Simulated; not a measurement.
## Run report: Si₂H₂SClF, molecular dynamics (part 1 of 4)

System: Si₂H₂SClF.
Method: RKS PBE-D4/def2-SVP.

It belongs to a series of runs on one base structure; here: dynamics from the highest image of the converged band. Figures and captions count atoms from 1; the log counts them from 0 in places.

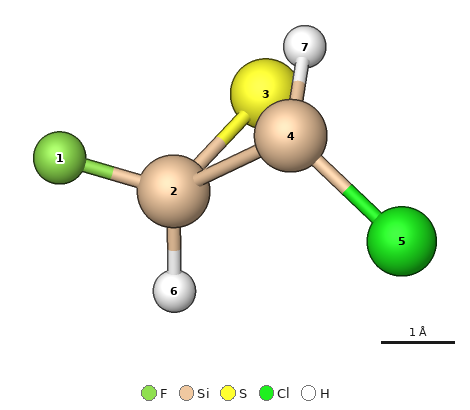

Fig. 1: The structure as given in the input (ball-and-stick view, seen at a tilt; atoms are numbered from 1 in the order of the input).

Input:
```yaml
crystal:
  periodic: [false, false, false]
  atoms:
    - { symbol: F, position_ang: [-1.462657, -1.700873, 1.015497] }
    - { symbol: Si, position_ang: [-0.62019, -0.326803, 0.712711] }
    - { symbol: S, position_ang: [1.49066, -0.501796, 0.681132] }
    - { symbol: Si, position_ang: [0.070067, 0.146321, -1.485532] }
    - { symbol: Cl, position_ang: [0.208813, 2.242925, -1.641514] }
    - { symbol: H, position_ang: [-1.089015, 0.716725, 1.668648] }
    - { symbol: H, position_ang: [1.463522, -0.644501, -0.996642] }
basis:
  gaussian: { orbitals: def2-SVP }
hamiltonian:
  xc: pbe
  dispersion: d4
md:
  timestep: 0.5
  n_steps: 200
  ensemble: nve
  temperature: 100.0
  initial_velocities: maxwell_boltzmann
  seed: 5030
```

Machine: 2 threads of Intel Xeon (Sapphire Rapids), 16 GiB of memory available, shared host.

Run as:
```bash
dft run input.yaml --threads 2 --pin off --max-ram 3072MiB --backend cpu --events-out ev --progress --plain --runs-dir out
```

Output:
```
Engine: dft, x86_64-unknown-linux-gnu
Functional definition: PBE
  parameter kappa = 0.804
  parameter beta = 0.06672455060314922
  exchange = pbe_x(kappa = kappa, mu = beta*pi^2/3)
  correlation = pbe_c(beta = beta)
1056 factors; their error is unknown
mean field evaluation 1: about -41828.0538 eV, gradient 3.2e1 eV
mean field evaluation 2: about -41820.1169 eV, gradient 7.2e1 eV
mean field evaluation 4: about -41829.8732 eV, gradient 6.6e0 eV
mean field evaluation 8: about -41830.0428 eV, gradient 1.2e-1 eV
mean field evaluation 16: about -41829.9451 eV, gradient 3.3e-4 eV
mean field -41829.94513286 eV, -1537.2221302774 hartree, gradient 2.6e-5 eV, S^2 0.000000; 0 other end points of the search recorded, 0 dependent functions left out
the calculation of the forces begins
reference -41829.94516362 eV, -1537.2221314077 hartree; 36, 36 occupied and 60, 60 virtual orbitals, 1056 factors
md step     0: t =     0.00 fs  T =   100.0 K  F+E_penalty+E_count = -41830.21418532 eV  E_kin = 0.064630 eV  conserved = -41830.14955532 eV  (28 SCF iters)
these checks for a lower state are left out or cut short: starts, cluster_reference, orbital_swaps, neighbouring_geometries, increment
1056 factors; their error is unknown
mean field -41829.94486452 eV, -1537.2221204160 hartree, gradient 1.3e-5 eV, S^2 0.000000; 0 other end points of the search recorded, 0 dependent functions left out
the calculation of the forces begins
reference -41829.94489526 eV, -1537.2221215459 hartree; 36, 36 occupied and 60, 60 virtual orbitals, 1056 factors
md step     1: t =     0.50 fs  T =    99.5 K  F+E_penalty+E_count = -41830.21383973 eV  E_kin = 0.064287 eV  conserved = -41830.14955262 eV  (25 SCF iters)
[... from here on the SCF iterations and repeated set-up lines of each step are left out, up to the last step ...]
md step     2: t =     1.00 fs  T =    97.9 K  F+E_penalty+E_count = -41830.21283805 eV  E_kin = 0.063295 eV  conserved = -41830.14954351 eV  (25 SCF iters)
md step     3: t =     1.50 fs  T =    95.6 K  F+E_penalty+E_count = -41830.21132676 eV  E_kin = 0.061798 eV  conserved = -41830.14952920 eV  (23 SCF iters)
md step     4: t =     2.00 fs  T =    92.9 K  F+E_penalty+E_count = -41830.20953354 eV  E_kin = 0.060021 eV  conserved = -41830.14951205 eV  (24 SCF iters)
md step     5: t =     2.50 fs  T =    90.1 K  F+E_penalty+E_count = -41830.20772987 eV  E_kin = 0.058235 eV  conserved = -41830.14949504 eV  (23 SCF iters)
md step     6: t =     3.00 fs  T =    87.7 K  F+E_penalty+E_count = -41830.20618326 eV  E_kin = 0.056702 eV  conserved = -41830.14948146 eV  (24 SCF iters)
md step     7: t =     3.50 fs  T =    86.1 K  F+E_penalty+E_count = -41830.20510793 eV  E_kin = 0.055634 eV  conserved = -41830.14947401 eV  (25 SCF iters)
md step     8: t =     4.00 fs  T =    85.3 K  F+E_penalty+E_count = -41830.20462511 eV  E_kin = 0.055152 eV  conserved = -41830.14947341 eV  (24 SCF iters)
md step     9: t =     4.50 fs  T =    85.5 K  F+E_penalty+E_count = -41830.20474505 eV  E_kin = 0.055265 eV  conserved = -41830.14947968 eV  (24 SCF iters)
md step    10: t =     5.00 fs  T =    86.5 K  F+E_penalty+E_count = -41830.20537036 eV  E_kin = 0.055879 eV  conserved = -41830.14949106 eV  (25 SCF iters)
md step    11: t =     5.50 fs  T =    87.9 K  F+E_penalty+E_count = -41830.20632331 eV  E_kin = 0.056819 eV  conserved = -41830.14950468 eV  (24 SCF iters)
md step    12: t =     6.00 fs  T =    89.5 K  F+E_penalty+E_count = -41830.20738861 eV  E_kin = 0.057871 eV  conserved = -41830.14951760 eV  (24 SCF iters)
md step    13: t =     6.50 fs  T =    91.0 K  F+E_penalty+E_count = -41830.20836062 eV  E_kin = 0.058833 eV  conserved = -41830.14952716 eV  (24 SCF iters)
md step    14: t =     7.00 fs  T =    92.1 K  F+E_penalty+E_count = -41830.20908540 eV  E_kin = 0.059554 eV  conserved = -41830.14953158 eV  (25 SCF iters)
md step    15: t =     7.50 fs  T =    92.8 K  F+E_penalty+E_count = -41830.20948928 eV  E_kin = 0.059959 eV  conserved = -41830.14953017 eV  (31 SCF iters)
md step    16: t =     8.00 fs  T =    92.9 K  F+E_penalty+E_count = -41830.20959015 eV  E_kin = 0.060067 eV  conserved = -41830.14952332 eV  (30 SCF iters)
md step    17: t =     8.50 fs  T =    92.8 K  F+E_penalty+E_count = -41830.20949189 eV  E_kin = 0.059980 eV  conserved = -41830.14951230 eV  (31 SCF iters)
md step    18: t =     9.00 fs  T =    92.6 K  F+E_penalty+E_count = -41830.20936576 eV  E_kin = 0.059866 eV  conserved = -41830.14949952 eV  (30 SCF iters)
md step    19: t =     9.50 fs  T =    92.7 K  F+E_penalty+E_count = -41830.20942010 eV  E_kin = 0.059934 eV  conserved = -41830.14948568 eV  (30 SCF iters)
md step    20: t =    10.00 fs  T =    93.5 K  F+E_penalty+E_count = -41830.20987283 eV  E_kin = 0.060400 eV  conserved = -41830.14947307 eV  (30 SCF iters)
md step    21: t =    10.50 fs  T =    95.1 K  F+E_penalty+E_count = -41830.21091962 eV  E_kin = 0.061456 eV  conserved = -41830.14946373 eV  (28 SCF iters)
md step    22: t =    11.00 fs  T =    97.9 K  F+E_penalty+E_count = -41830.21270775 eV  E_kin = 0.063249 eV  conserved = -41830.14945864 eV  (30 SCF iters)
md step    23: t =    11.50 fs  T =   101.9 K  F+E_penalty+E_count = -41830.21531820 eV  E_kin = 0.065860 eV  conserved = -41830.14945847 eV  (30 SCF iters)
md step    24: t =    12.00 fs  T =   107.2 K  F+E_penalty+E_count = -41830.21875451 eV  E_kin = 0.069291 eV  conserved = -41830.14946340 eV  (30 SCF iters)
md step    25: t =    12.50 fs  T =   113.7 K  F+E_penalty+E_count = -41830.22294052 eV  E_kin = 0.073467 eV  conserved = -41830.14947320 eV  (30 SCF iters)
md step    26: t =    13.00 fs  T =   121.1 K  F+E_penalty+E_count = -41830.22772605 eV  E_kin = 0.078239 eV  conserved = -41830.14948715 eV  (30 SCF iters)
md step    27: t =    13.50 fs  T =   129.0 K  F+E_penalty+E_count = -41830.23290022 eV  E_kin = 0.083396 eV  conserved = -41830.14950408 eV  (30 SCF iters)
md step    28: t =    14.00 fs  T =   137.2 K  F+E_penalty+E_count = -41830.23821017 eV  E_kin = 0.088688 eV  conserved = -41830.14952175 eV  (29 SCF iters)
md step    29: t =    14.50 fs  T =   145.2 K  F+E_penalty+E_count = -41830.24338780 eV  E_kin = 0.093848 eV  conserved = -41830.14954011 eV  (31 SCF iters)
md step    30: t =    15.00 fs  T =   152.6 K  F+E_penalty+E_count = -41830.24817021 eV  E_kin = 0.098613 eV  conserved = -41830.14955721 eV  (29 SCF iters)
md step    31: t =    15.50 fs  T =   159.0 K  F+E_penalty+E_count = -41830.25232521 eV  E_kin = 0.102753 eV  conserved = -41830.14957204 eV  (29 SCF iters)
md step    32: t =    16.00 fs  T =   164.1 K  F+E_penalty+E_count = -41830.25566807 eV  E_kin = 0.106084 eV  conserved = -41830.14958367 eV  (29 SCF iters)
md step    33: t =    16.50 fs  T =   167.9 K  F+E_penalty+E_count = -41830.25807338 eV  E_kin = 0.108482 eV  conserved = -41830.14959150 eV  (29 SCF iters)
md step    34: t =    17.00 fs  T =   170.0 K  F+E_penalty+E_count = -41830.25948186 eV  E_kin = 0.109886 eV  conserved = -41830.14959594 eV  (30 SCF iters)
md step    35: t =    17.50 fs  T =   170.7 K  F+E_penalty+E_count = -41830.25990166 eV  E_kin = 0.110306 eV  conserved = -41830.14959614 eV  (30 SCF iters)
md step    36: t =    18.00 fs  T =   169.9 K  F+E_penalty+E_count = -41830.25941495 eV  E_kin = 0.109824 eV  conserved = -41830.14959123 eV  (30 SCF iters)
md step    37: t =    18.50 fs  T =   168.0 K  F+E_penalty+E_count = -41830.25818781 eV  E_kin = 0.108608 eV  conserved = -41830.14957994 eV  (30 SCF iters)
md step    38: t =    19.00 fs  T =   165.4 K  F+E_penalty+E_count = -41830.25648425 eV  E_kin = 0.106923 eV  conserved = -41830.14956125 eV  (29 SCF iters)
md step    39: t =    19.50 fs  T =   162.7 K  F+E_penalty+E_count = -41830.25467494 eV  E_kin = 0.105139 eV  conserved = -41830.14953549 eV  (29 SCF iters)
md step    40: t =    20.00 fs  T =   160.5 K  F+E_penalty+E_count = -41830.25322478 eV  E_kin = 0.103719 eV  conserved = -41830.14950551 eV  (29 SCF iters)
md step    41: t =    20.50 fs  T =   159.6 K  F+E_penalty+E_count = -41830.25264291 eV  E_kin = 0.103166 eV  conserved = -41830.14947718 eV  (29 SCF iters)
md step    42: t =    21.00 fs  T =   160.8 K  F+E_penalty+E_count = -41830.25338954 eV  E_kin = 0.103931 eV  conserved = -41830.14945854 eV  (30 SCF iters)
md step    43: t =    21.50 fs  T =   164.5 K  F+E_penalty+E_count = -41830.25575544 eV  E_kin = 0.106298 eV  conserved = -41830.14945729 eV  (31 SCF iters)
md step    44: t =    22.00 fs  T =   170.6 K  F+E_penalty+E_count = -41830.25975193 eV  E_kin = 0.110275 eV  conserved = -41830.14947717 eV  (30 SCF iters)
md step    45: t =    22.50 fs  T =   178.8 K  F+E_penalty+E_count = -41830.26505869 eV  E_kin = 0.115543 eV  conserved = -41830.14951613 eV  (30 SCF iters)
md step    46: t =    23.00 fs  T =   188.0 K  F+E_penalty+E_count = -41830.27105916 eV  E_kin = 0.121493 eV  conserved = -41830.14956639 eV  (30 SCF iters)
md step    47: t =    23.50 fs  T =   197.0 K  F+E_penalty+E_count = -41830.27696269 eV  E_kin = 0.127345 eV  conserved = -41830.14961745 eV  (31 SCF iters)
md step    48: t =    24.00 fs  T =   204.7 K  F+E_penalty+E_count = -41830.28197409 eV  E_kin = 0.132317 eV  conserved = -41830.14965699 eV  (30 SCF iters)
md step    49: t =    24.50 fs  T =   210.1 K  F+E_penalty+E_count = -41830.28546792 eV  E_kin = 0.135790 eV  conserved = -41830.14967788 eV  (31 SCF iters)
md step    50: t =    25.00 fs  T =   212.6 K  F+E_penalty+E_count = -41830.28710745 eV  E_kin = 0.137430 eV  conserved = -41830.14967714 eV  (30 SCF iters)
md step    51: t =    25.50 fs  T =   212.3 K  F+E_penalty+E_count = -41830.28689355 eV  E_kin = 0.137237 eV  conserved = -41830.14965654 eV  (30 SCF iters)
md step    52: t =    26.00 fs  T =   209.7 K  F+E_penalty+E_count = -41830.28514021 eV  E_kin = 0.135519 eV  conserved = -41830.14962120 eV  (30 SCF iters)
md step    53: t =    26.50 fs  T =   205.5 K  F+E_penalty+E_count = -41830.28239671 eV  E_kin = 0.132819 eV  conserved = -41830.14957803 eV  (30 SCF iters)
md step    54: t =    27.00 fs  T =   200.8 K  F+E_penalty+E_count = -41830.27934188 eV  E_kin = 0.129808 eV  conserved = -41830.14953369 eV  (30 SCF iters)
md step    55: t =    27.50 fs  T =   196.8 K  F+E_penalty+E_count = -41830.27667589 eV  E_kin = 0.127182 eV  conserved = -41830.14949427 eV  (30 SCF iters)
md step    56: t =    28.00 fs  T =   194.3 K  F+E_penalty+E_count = -41830.27502420 eV  E_kin = 0.125560 eV  conserved = -41830.14946442 eV  (30 SCF iters)
md step    57: t =    28.50 fs  T =   194.1 K  F+E_penalty+E_count = -41830.27486307 eV  E_kin = 0.125416 eV  conserved = -41830.14944699 eV  (30 SCF iters)
md step    58: t =    29.00 fs  T =   196.5 K  F+E_penalty+E_count = -41830.27646991 eV  E_kin = 0.127026 eV  conserved = -41830.14944380 eV  (30 SCF iters)
md step    59: t =    29.50 fs  T =   201.8 K  F+E_penalty+E_count = -41830.27989474 eV  E_kin = 0.130439 eV  conserved = -41830.14945536 eV  (30 SCF iters)
md step    60: t =    30.00 fs  T =   209.6 K  F+E_penalty+E_count = -41830.28495143 eV  E_kin = 0.135471 eV  conserved = -41830.14948059 eV  (29 SCF iters)
md step    61: t =    30.50 fs  T =   219.3 K  F+E_penalty+E_count = -41830.29122951 eV  E_kin = 0.141710 eV  conserved = -41830.14951916 eV  (31 SCF iters)
md step    62: t =    31.00 fs  T =   229.8 K  F+E_penalty+E_count = -41830.29811859 eV  E_kin = 0.148551 eV  conserved = -41830.14956763 eV  (30 SCF iters)
md step    63: t =    31.50 fs  T =   240.2 K  F+E_penalty+E_count = -41830.30486125 eV  E_kin = 0.155240 eV  conserved = -41830.14962122 eV  (30 SCF iters)
md step    64: t =    32.00 fs  T =   249.0 K  F+E_penalty+E_count = -41830.31063282 eV  E_kin = 0.160960 eV  conserved = -41830.14967304 eV  (29 SCF iters)
md step    65: t =    32.50 fs  T =   255.2 K  F+E_penalty+E_count = -41830.31465625 eV  E_kin = 0.164943 eV  conserved = -41830.14971315 eV  (30 SCF iters)
md step    66: t =    33.00 fs  T =   257.8 K  F+E_penalty+E_count = -41830.31635329 eV  E_kin = 0.166622 eV  conserved = -41830.14973082 eV  (30 SCF iters)
md step    67: t =    33.50 fs  T =   256.5 K  F+E_penalty+E_count = -41830.31551018 eV  E_kin = 0.165794 eV  conserved = -41830.14971633 eV  (30 SCF iters)
md step    68: t =    34.00 fs  T =   251.8 K  F+E_penalty+E_count = -41830.31241884 eV  E_kin = 0.162753 eV  conserved = -41830.14966558 eV  (29 SCF iters)
md step    69: t =    34.50 fs  T =   245.0 K  F+E_penalty+E_count = -41830.30792802 eV  E_kin = 0.158344 eV  conserved = -41830.14958440 eV  (29 SCF iters)
md step    70: t =    35.00 fs  T =   238.0 K  F+E_penalty+E_count = -41830.30333970 eV  E_kin = 0.153849 eV  conserved = -41830.14949085 eV  (30 SCF iters)
md step    71: t =    35.50 fs  T =   233.2 K  F+E_penalty+E_count = -41830.30012337 eV  E_kin = 0.150711 eV  conserved = -41830.14941236 eV  (29 SCF iters)
md step    72: t =    36.00 fs  T =   232.3 K  F+E_penalty+E_count = -41830.29949789 eV  E_kin = 0.150122 eV  conserved = -41830.14937593 eV  (29 SCF iters)
md step    73: t =    36.50 fs  T =   236.1 K  F+E_penalty+E_count = -41830.30202105 eV  E_kin = 0.152623 eV  conserved = -41830.14939759 eV  (29 SCF iters)
md step    74: t =    37.00 fs  T =   244.3 K  F+E_penalty+E_count = -41830.30735489 eV  E_kin = 0.157881 eV  conserved = -41830.14947373 eV  (30 SCF iters)
md step    75: t =    37.50 fs  T =   254.9 K  F+E_penalty+E_count = -41830.31432528 eV  E_kin = 0.164743 eV  conserved = -41830.14958183 eV  (31 SCF iters)
md step    76: t =    38.00 fs  T =   265.5 K  F+E_penalty+E_count = -41830.32126393 eV  E_kin = 0.171573 eV  conserved = -41830.14969074 eV  (30 SCF iters)
md step    77: t =    38.50 fs  T =   273.4 K  F+E_penalty+E_count = -41830.32649228 eV  E_kin = 0.176722 eV  conserved = -41830.14977033 eV  (31 SCF iters)
md step    78: t =    39.00 fs  T =   276.9 K  F+E_penalty+E_count = -41830.32877368 eV  E_kin = 0.178970 eV  conserved = -41830.14980370 eV  (30 SCF iters)
md step    79: t =    39.50 fs  T =   275.1 K  F+E_penalty+E_count = -41830.32758483 eV  E_kin = 0.177797 eV  conserved = -41830.14978812 eV  (30 SCF iters)
md step    80: t =    40.00 fs  T =   268.4 K  F+E_penalty+E_count = -41830.32316869 eV  E_kin = 0.173436 eV  conserved = -41830.14973239 eV  (29 SCF iters)
md step    81: t =    40.50 fs  T =   258.0 K  F+E_penalty+E_count = -41830.31640458 eV  E_kin = 0.166753 eV  conserved = -41830.14965191 eV  (30 SCF iters)
md step    82: t =    41.00 fs  T =   246.0 K  F+E_penalty+E_count = -41830.30857280 eV  E_kin = 0.159009 eV  conserved = -41830.14956333 eV  (30 SCF iters)
md step    83: t =    41.50 fs  T =   234.6 K  F+E_penalty+E_count = -41830.30109173 eV  E_kin = 0.151610 eV  conserved = -41830.14948156 eV  (30 SCF iters)
md step    84: t =    42.00 fs  T =   225.7 K  F+E_penalty+E_count = -41830.29527934 eV  E_kin = 0.145861 eV  conserved = -41830.14941794 eV  (31 SCF iters)
md step    85: t =    42.50 fs  T =   220.9 K  F+E_penalty+E_count = -41830.29216641 eV  E_kin = 0.142786 eV  conserved = -41830.14938019 eV  (30 SCF iters)
md step    86: t =    43.00 fs  T =   221.3 K  F+E_penalty+E_count = -41830.29236788 eV  E_kin = 0.142995 eV  conserved = -41830.14937262 eV  (30 SCF iters)
md step    87: t =    43.50 fs  T =   226.9 K  F+E_penalty+E_count = -41830.29601024 eV  E_kin = 0.146614 eV  conserved = -41830.14939641 eV  (30 SCF iters)
md step    88: t =    44.00 fs  T =   237.1 K  F+E_penalty+E_count = -41830.30271189 eV  E_kin = 0.153262 eV  conserved = -41830.14944965 eV  (31 SCF iters)
md step    89: t =    44.50 fs  T =   250.8 K  F+E_penalty+E_count = -41830.31161643 eV  E_kin = 0.162090 eV  conserved = -41830.14952689 eV  (30 SCF iters)
md step    90: t =    45.00 fs  T =   265.9 K  F+E_penalty+E_count = -41830.32148528 eV  E_kin = 0.171867 eV  conserved = -41830.14961850 eV  (30 SCF iters)
md step    91: t =    45.50 fs  T =   280.3 K  F+E_penalty+E_count = -41830.33085732 eV  E_kin = 0.181147 eV  conserved = -41830.14971025 eV  (30 SCF iters)
md step    92: t =    46.00 fs  T =   291.7 K  F+E_penalty+E_count = -41830.33827891 eV  E_kin = 0.188496 eV  conserved = -41830.14978334 eV  (30 SCF iters)
md step    93: t =    46.50 fs  T =   298.3 K  F+E_penalty+E_count = -41830.34259474 eV  E_kin = 0.192775 eV  conserved = -41830.14981925 eV  (30 SCF iters)
md step    94: t =    47.00 fs  T =   299.3 K  F+E_penalty+E_count = -41830.34324803 eV  E_kin = 0.193447 eV  conserved = -41830.14980145 eV  (29 SCF iters)
md step    95: t =    47.50 fs  T =   295.2 K  F+E_penalty+E_count = -41830.34052082 eV  E_kin = 0.190796 eV  conserved = -41830.14972490 eV  (30 SCF iters)
md step    96: t =    48.00 fs  T =   287.8 K  F+E_penalty+E_count = -41830.33559828 eV  E_kin = 0.185996 eV  conserved = -41830.14960212 eV  (29 SCF iters)
md step    97: t =    48.50 fs  T =   279.9 K  F+E_penalty+E_count = -41830.33036600 eV  E_kin = 0.180902 eV  conserved = -41830.14946401 eV  (30 SCF iters)
md step    98: t =    49.00 fs  T =   274.8 K  F+E_penalty+E_count = -41830.32692758 eV  E_kin = 0.177574 eV  conserved = -41830.14935369 eV  (30 SCF iters)
md step    99: t =    49.50 fs  T =   274.9 K  F+E_penalty+E_count = -41830.32695548 eV  E_kin = 0.177646 eV  conserved = -41830.14930959 eV  (30 SCF iters)
md step   100: t =    50.00 fs  T =   281.2 K  F+E_penalty+E_count = -41830.33111528 eV  E_kin = 0.181766 eV  conserved = -41830.14934883 eV  (28 SCF iters)
md step   101: t =    50.50 fs  T =   293.0 K  F+E_penalty+E_count = -41830.33881141 eV  E_kin = 0.189352 eV  conserved = -41830.14945901 eV  (30 SCF iters)
md step   102: t =    51.00 fs  T =   307.6 K  F+E_penalty+E_count = -41830.34837483 eV  E_kin = 0.198771 eV  conserved = -41830.14960380 eV  (29 SCF iters)
md step   103: t =    51.50 fs  T =   321.6 K  F+E_penalty+E_count = -41830.35760817 eV  E_kin = 0.207869 eV  conserved = -41830.14973916 eV  (31 SCF iters)
md step   104: t =    52.00 fs  T =   332.1 K  F+E_penalty+E_count = -41830.36445158 eV  E_kin = 0.214621 eV  conserved = -41830.14983061 eV  (30 SCF iters)
md step   105: t =    52.50 fs  T =   336.8 K  F+E_penalty+E_count = -41830.36751729 eV  E_kin = 0.217656 eV  conserved = -41830.14986147 eV  (30 SCF iters)
md step   106: t =    53.00 fs  T =   335.0 K  F+E_penalty+E_count = -41830.36635177 eV  E_kin = 0.216518 eV  conserved = -41830.14983407 eV  (30 SCF iters)
```

Run time: the PBE-D4/def2-SVP dynamics run behind this (7 atoms in its input) took 3.6 min of wall time on 2 threads of Intel Xeon Platinum 8488C (Sapphire Rapids). The machine was shared, so the time is rough. The program was a development build.
